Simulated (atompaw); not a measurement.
# Pseudopotential generation for Mo: PAW (atompaw), LDA (PW92)

Do these settings give a usable potential? It is generated, then checked for scattering, ghosts and hardness.

Program: atompaw 4.2.0.5. Reference atom: LDA (PW92), scalar-relativistic, spherical and spin-unpolarised. All values are calculated.

## Step 1: Starting point

Typed settings, in words:

```json
{"element": "molybdenum (Mo, Z = 42)", "type": "PAW", "frozen core": "[Ar] 3d10", "valence charge": "14", "reference configuration": "4s2 4p6 4d5 5s1 5p0", "partial waves": "4s (bound); 5s (bound); 4p (bound); 5p (bound, empty); 4d (bound); 4d channel at 1.95 Ry", "local potential": "troulliermartins scheme with l = 3 at 0 Ry, radius 1.85 bohr", "core correction": "smooth core density matched at 1.50 bohr", "augmentation charge": "sinc compensation charge, radius 2.60 bohr; PAW radius 2.65 bohr; waves and projectors: bloechl"}
```

## Step 2: Generating the potential

The input, Mo.input:

```
Mo 42
LDA-PW scalarrelativistic loggrid 1500 logderivrange -7 5 301
5 5 4 0 0 0
5 0 1
5 1 0
4 2 5
0 0 0
c
c
c
v
v
c
c
v
v
c
v
2
2.65 2.60 1.85 1.50
n
n
y
1.95
n
bloechl sinc
3 0 troulliermartins
PWSCFOUT
UPFDX 0.0125d0 UPFXMIN -7.d0 UPFZMESH 42.d0
END
```

Run with:

```sh
atompaw < Mo.input > Mo.log
```

What the program wrote to the file Mo (summary file):

```text
 Completed calculations for Mo (AE)

 Exchange-correlation type: LDA, Perdew-Wang correlation

 Radial integration grid is logarithmic 
 r0 =   2.0453037E-04 h =   8.5902757E-03   n =      1500 rmax =   8.0000000E+01

 Scalar relativistic calculation

 AEatom converged in  31 iterations
   nz     =  42.00
   delta  =       3.832326043253E-15

 All Electron Orbital energies:         
  n  l      occupancy      energy
  1  0      2.0000000E+00 -1.4549189E+03
  2  0      2.0000000E+00 -2.0553567E+02
  3  0      2.0000000E+00 -3.4942693E+01
  4  0      2.0000000E+00 -4.7351263E+00
  5  0      1.0000000E+00 -3.1766111E-01
  2  1      6.0000000E+00 -1.8388411E+02
  3  1      6.0000000E+00 -2.7847974E+01
  4  1      6.0000000E+00 -2.8363014E+00
  5  1      0.0000000E+00 -8.5319287E-02
  3  2      1.0000000E+01 -1.6265678E+01
  4  2      5.0000000E+00 -2.8904867E-01

 Total energy
   Total                    :    -8088.83861613943736

 ---
 Completed calculations for Mo (SC)

 Exchange-correlation type: LDA, Perdew-Wang correlation

 Radial integration grid is logarithmic 
 r0 =   2.0453037E-04 h =   8.5902757E-03   n =      1500 rmax =   8.0000000E+01

 Scalar relativistic calculation

 SCatom converged in   4 iterations
   nz     =  42.00
   delta  =       3.531076326252E-17

 Valence Electron Orbital energies:         
  n  l      occupancy      energy
   4  0      2.0000000E+00 -4.7351263E+00
   5  0      1.0000000E+00 -3.1766111E-01
   4  1      6.0000000E+00 -2.8363014E+00
   5  1      0.0000000E+00 -8.5319287E-02
   4  2      5.0000000E+00 -2.8904867E-01

 Total energy
   Total                    :    -8088.83861614364105
   Valence                  :     -354.59406082735921

 PAW parameters: 
       lmax =            2
         rc =    2.6649979122347718     
        irc =         1104
   rc_shape =    2.6195993674391613     
    rc_vloc =    1.8577727999907168     
    rc_core =    1.5116269589241862     
   Vloc: Norm-conserving Troullier-Martins with l= 3;e=   0.0000E+00
   Projector type: Bloechl + Gram-Schmidt ortho.
   Sinc^2 compensation charge shape zeroed at   2.6196E+00

 Number of basis functions     6
 No.   n  nodes  l      Energy         Cp coeff         Occ
  1    4    3    0   -0.4735126E+01 -0.1061366E+02  0.2000000E+01
  2    5    4    0   -0.3176611E+00 -0.1034435E+02  0.1000000E+01
  3    4    2    1   -0.2836301E+01 -0.6117423E+01  0.6000000E+01
  4    5    3    1   -0.8531929E-01 -0.7540372E+01  0.0000000E+00
  5    4    1    2   -0.2890487E+00 -0.2513900E+01  0.5000000E+01
  6  999    2    2    0.1950000E+01 -0.3546351E+01  0.0000000E+00

 Eigenvalues of overlap operator (in the basis of projectors):
    1        2.30227357E-02
    2        1.68161240E-01
    3        4.07242410E-01
    4        1.45219319E+00
    5        9.40563607E+00
    6        1.65904445E+01

 Orbital leakage outside PAW augmentation regions
   orb  is_core?  %out_of_sphere
   1 0    T           0.00
   2 0    T           0.00
   3 0    T           0.00
   4 0    F           0.18
   5 0    F          73.64
   2 1    T           0.00
   3 1    T           0.00
   4 1    F           0.86
   5 1    F          92.26
   3 2    T           0.00
   4 2    F          20.55

 Summary of PAW energies
   Total valence energy     :   -354.59405977974490
   Smooth energy            :   -468.34396382972432
   One center               :    113.74990404997943
   Smooth kinetic           :    156.77820109457815
   Vloc energy              :   -629.61824980641165
   Smooth exch-corr         :    -72.45471985455457
   One-center xc            :   -165.95846544609049

  Detected negative values for pseudo core + nhat
    which may cause trouble 
  Please try reducing rc_core and or adjusting compensation charge shape
```

Run time: 4.6 s. Hardware: 1 thread, shared host.

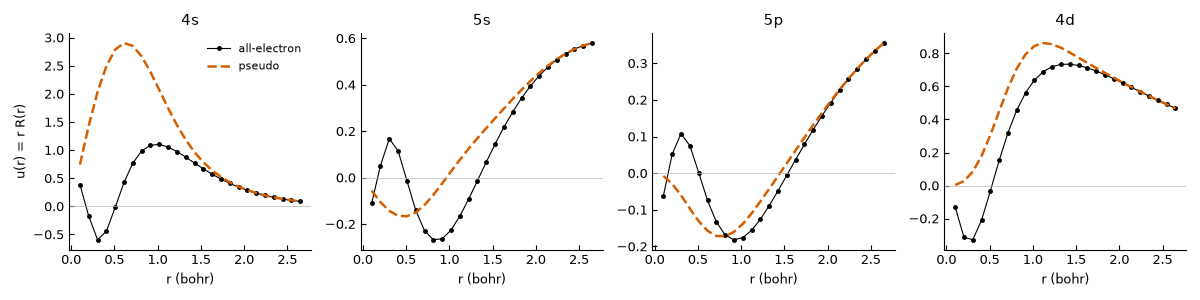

All-electron and pseudo partial waves (4s, 5s, 5p, 4d). The curves join 26 sampled radii, too few to resolve the innermost nodes.

## Step 3: Logarithmic derivatives

Taken from the files of the generation run. The phase is arctan(r·u′/u) with u = r·R, unwrapped, with energies in Ry. A pole is an energy at which the radial function vanishes at the test radius. The pseudo phase is shifted by a multiple of π to meet the all-electron one at the reference energy. Levels narrower than the energy grid can be missing from the poles. The last column is the largest difference on the grid between −1 and +1 Ry.

| channel | radius (bohr) | reference (Ry) | poles AE | poles PS | window around the reference with phases within 0.05 rad (Ry) | largest difference near zero (rad) |
| --- | --- | --- | --- | --- | --- | --- |
| s | 2.67 | -0.32 | -4.70, 2.45 | -4.70, 1.60, 4.33 | below 1.0 | 0.044 |
| p | 2.67 | -0.09 | -2.75, 3.65 | -2.75, 3.21 | below 3.6 | 0.021 |
| d | 2.67 | -0.29 | 0.20 | 0.20 | the whole range | 0.000 |

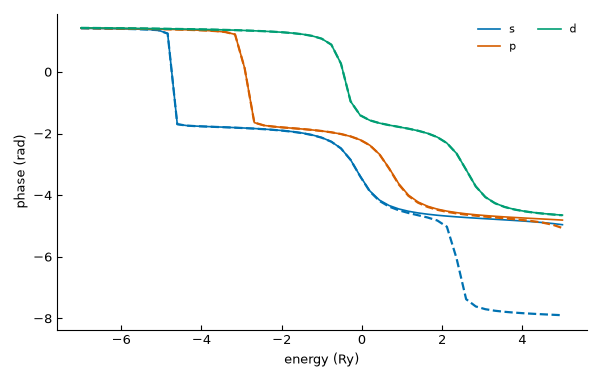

Phases by channel: all-electron solid, pseudo dashed.

## Step 4: Cutoff and ghost test in a Bessel basis

This step uses the generator's waves and projectors in a separate script. Basis: spherical Bessel functions vanishing at 20 bohr, q² up to the cutoff; potential fixed at the reference.

All-electron valence levels (Ry): 4s -4.7351, 5s -0.3177, 4p -2.8363, 5p -0.0853, 4d -0.2890. The lowest levels of each channel (Ry) by cutoff; the last column sums, over occupied levels, occupation times the distance from the level at 400 Ry. A positive value at high cutoff is not a bound level.

| cutoff (Ry) | s #1 | s #2 | p #1 | p #2 | d #1 | f #1 | Σ f·Δε (mRy) |
| --- | --- | --- | --- | --- | --- | --- | --- |
| 8 | -1.1450 | -0.2650 | -0.2125 | 0.0300 | 0.0403 | 0.1072 | 24622.5 |
| 15 | -3.8369 | -0.3088 | -1.5281 | -0.0620 | 0.0180 | 0.1072 | 11190.1 |
| 21 | -4.5832 | -0.3144 | -2.3094 | -0.0772 | -0.0865 | 0.1072 | 4481.4 |
| 35 | -4.7191 | -0.3175 | -2.8168 | -0.0849 | -0.2576 | 0.1072 | 306.5 |
| 50 | -4.7271 | -0.3176 | -2.8347 | -0.0853 | -0.2883 | 0.1072 | 29.5 |
| 70 | -4.7342 | -0.3176 | -2.8355 | -0.0853 | -0.2890 | 0.1072 | 7.0 |
| 90 | -4.7351 | -0.3177 | -2.8362 | -0.0853 | -0.2890 | 0.1072 | 1.1 |
| 100 | -4.7351 | -0.3177 | -2.8363 | -0.0853 | -0.2890 | 0.1072 | 0.4 |
| 120 | -4.7351 | -0.3177 | -2.8363 | -0.0853 | -0.2890 | 0.1072 | 0.1 |
| 400 | -4.7351 | -0.3177 | -2.8363 | -0.0853 | -0.2890 | 0.1072 | 0.0 |

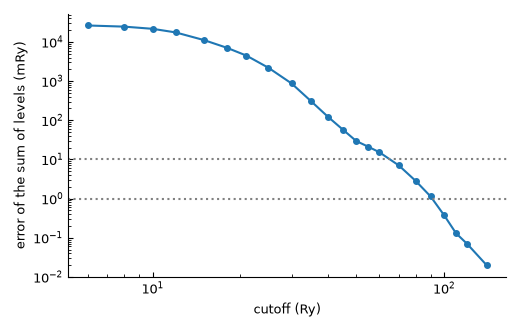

Occupation-weighted error of the valence levels against the cutoff; the dotted lines mark 10 and 1 mRy.

The sum stays within 10 mRy from 70 Ry and within 1 mRy from 100 Ry. The sum leaves out empty levels, which can need more. Ghost test: no level below the all-electron spectrum of its channel (s, p, d, f tested).

## Step 5: Summary of results

| quantity | value |
| --- | --- |
| cutoffs for 10 and 1 mRy, occupied levels | 70 Ry and 100 Ry |
| bound ghosts | none found |
| largest phase difference near zero energy, channels read | 0.044 rad |
| lowest eigenvalue of the overlap (Bessel basis) | 0.149 (s) |
| share of valence orbitals outside the PAW sphere | 4s 0 %, 5s 74 %, 4p 1 %, 5p 92 %, 4d 21 % |
| UPF file | not written |

In words: It counts as of middling hardness, with 70 Ry needed at the looser tolerance. The Bessel-basis test finds no level below the valence levels. Of the channels read, s scatters worst near zero energy, by up to 0.04 rad. The pseudo curves have a pole with no partner nearby in the atom's: s at 1.60 Ry. At positive energy that is a spurious or a displaced resonance. The pseudo core plus compensation charge is negative at some radii, so no UPF file was written. All of this concerns the isolated atom, not yet a solid.
